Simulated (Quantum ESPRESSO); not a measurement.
# As: electron bands

A single layer of As with a hexagonal cell, 1.4 Å from its lowest to its highest nuclei, with a = 3.611 Å in the plane. The bands below were computed with PBE and spin–orbit coupling in Quantum ESPRESSO (a plane-wave cutoff of 1361 eV). Dots are the computed points. Zero is the top of the valence band.

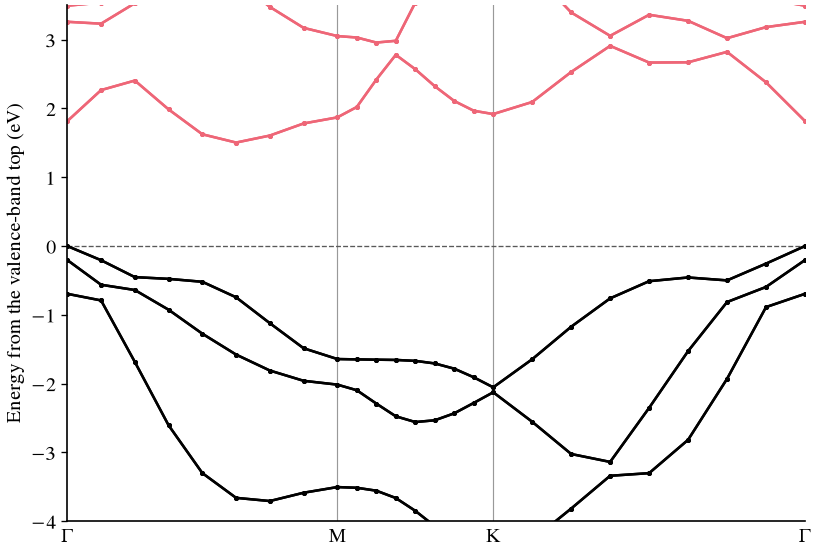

## Exercises

1. Where on the path does the valence band peak?
2. Where is the bottom of the conduction band?
3. Is the gap on this path direct, and how large is it?

## Answers

1. At Γ.
2. Between M and Γ (about 37 % of the way from M).
3. Indirect, 1.50 eV; the smallest vertical gap is 1.82 eV.

Gaps from PBE tend to fall short of measured ones, often by a third or more.

Measured cost of this study's runs, whether or not they are used above (Quantum ESPRESSO's pw.x, PBE, spin-orbit, As, 2 atoms, cutoff 100 Ry), all on 8 MPI ranks of Arm Neoverse V1, shared host:

| run | k-mesh | wall time |
| --- | --- | --- |
| SCF | 12×12×1 | 2.1 min |
| bands at fixed density | – | 46 s |

Each time is that of one step. Some steps read the files of earlier runs, which need not all be listed here.

[This study's Quantum ESPRESSO runs used version 7.5.]
